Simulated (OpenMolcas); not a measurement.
# SiCl3F (trichlorofluorosilane): B3PW91/def2-SVPD

Aim: the vertical electron affinity of SiCl3F (trichlorofluorosilane) at B3PW91/def2-SVPD, from 2 runs. 

The calculation is run with OpenMolcas 26.06.

### Step 1. The system as given

SiCl3F: 5 atoms, total charge 0, spin state singlet. As SMILES, `F[Si](Cl)(Cl)Cl`. Geometry: relaxed at GFN2-xTB.

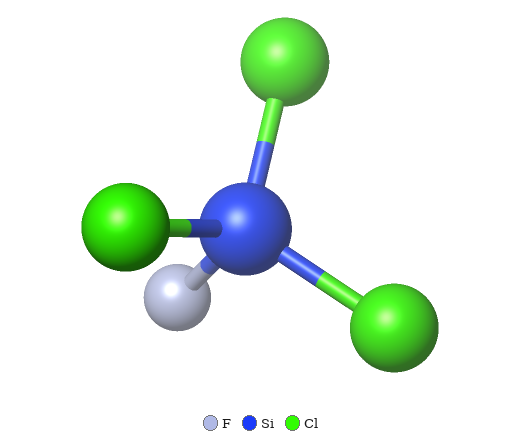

The structure, seen from a chosen angle (fluorine light blue, silicon blue, chlorine green).

### Step 2. A single-point energy at B3PW91/def2-SVPD

Input file job.input:

```
* Cl3FSi Kohn-Sham DFT

&gateway
 baslib = $CurrDir
 coord
 5
 angstrom
 F        0.850990      -0.901950       1.033180
 Si       0.000380      -0.003370       0.002190
 Cl      -1.593730       0.627860       1.018820
 Cl      -0.465290      -1.210000      -1.514930
 Cl       1.207640       1.487450      -0.539260
 basis = def2-SVPD
 group = NoSym

&seward

&scf
 ksdft = HYB_GGA_XC_B3PW91
 prorbitals = 1 1
```

The basis set def2-SVPD is read from a file made from the Basis Set Exchange's data (not shown).

Started as:

```bash
$ export MOLCAS_MEM=1860
$ pymolcas job.input > job.log
```

The log of the run:

```text
--- Start Module: gateway ---
[...]
--- Stop Module: gateway /rc=_RC_ALL_IS_WELL_ ---
--- Start Module: seward ---
[...]
      Basis functions          128
--- Stop Module: seward /rc=_RC_ALL_IS_WELL_ ---
[...]
--- Start Module: scf ---
[...]
       Convergence after  11 Iterations
[...]
::    Total KS-DFT energy                           -1769.3817021562
[...]
      Total spin, S                                     0.0000000000
[...]
      Total electronic charge=   74.000000
      Total            charge=   -0.000000
[...]
      Dipole Moment (debye):
      Origin of the operator (angstrom)=   -0.0895    0.0950   -0.1087
                   X= -5.1710E-01               Y=  5.2745E-01               Z= -6.1469E-01           Total=  9.6096E-01
      Quadrupole Moment (debye*angstrom):
[...]
--- Stop Module: scf /rc=_RC_ALL_IS_WELL_ ---
[...]
```

Wall time 20 s (1 thread of Arm Neoverse V2, shared host); peak memory 0.88 GiB.

### Step 3. The doublet anion

Input file job.inp:

```
* Cl3FSi Kohn-Sham DFT
>>> EXPORT MOLCAS_PRINT=2
&GATEWAY
BasLib=$CurrDir
Coord
5
angstrom
F        0.850990      -0.901950       1.033180
Si       0.000380      -0.003370       0.002190
Cl      -1.593730       0.627860       1.018820
Cl      -0.465290      -1.210000      -1.514930
Cl       1.207640       1.487450      -0.539260
Basis=def2-SVPD
Group=NoSym
&SEWARD
&SCF
UHF
Charge=-1
Spin=2
KSDFT=HYB_GGA_XC_B3PW91
PrOrbitals=1 1
```

The basis set def2-SVPD is read from a file made from the Basis Set Exchange's data (not shown).

Started as:

```bash
$ export MOLCAS_MEM=1860
$ pymolcas job.inp > job.log
```

The log of the run:

```text
--- Start Module: gateway ---
[...]
--- Stop Module: gateway /rc=_RC_ALL_IS_WELL_ ---
--- Start Module: seward ---
[...]
      Basis functions          128
--- Stop Module: seward /rc=_RC_ALL_IS_WELL_ ---
[...]
--- Start Module: scf ---
[...]
       Convergence after  17 Iterations
[...]
::    Total KS-DFT energy                           -1769.3567373236
[...]
      Total spin, S                                     0.5007115822
[...]
      Total electronic charge=   75.000000
      Total            charge=   -1.000000
[...]
      Dipole Moment (debye):
      Origin of the operator (angstrom)=   -0.0895    0.0950   -0.1087
                   X=  6.6969E-01               Y= -6.6684E-01               Z=  7.8984E-01           Total=  1.2317E+00
      Center of Charge (angstrom)
[...]
--- Stop Module: scf /rc=_RC_ALL_IS_WELL_ ---
[...]
```

Wall time 32 s (1 thread of Arm Neoverse V2, shared host); peak memory 0.88 GiB.

### Step 4. Results

Level: B3PW91/def2-SVPD.

| quantity | value |
| --- | --- |
| singlet SiCl3F: total energy | -1769.38170 Eh |
| singlet SiCl3F: dipole moment | 0.96 D |
| singlet SiCl3F: HOMO energy | -9.60 eV |
| singlet SiCl3F: LUMO energy | -0.93 eV |
| singlet SiCl3F: HOMO–LUMO gap | 8.68 eV |
| doublet anion: total energy | -1769.35674 Eh |
| doublet anion: HOMO energy (highest over α and β) | 2.04 eV |
| doublet anion: LUMO energy (lowest over α and β) | 3.36 eV |
| doublet anion: ⟨S²⟩ | 0.751 |
| vertical electron affinity (to the doublet anion) | -0.679 eV |

**Reading.** The anion lies 0.68 eV (15.7 kcal/mol) above the neutral: the electron isn't bound at this level, and such a value depends on the basis. Mulliken charges (singlet SiCl3F) run from -0.65 on F1 to +1.89 on Si2; in a basis this large or diffuse they mean little. Mulliken charges (doublet anion) run from -0.56 on F1 to +0.00 on Cl4; in a basis this large or diffuse they mean little. The HOMO (doublet anion) lies at positive energy, 2.04 eV; only total energies tell whether the electron is bound.
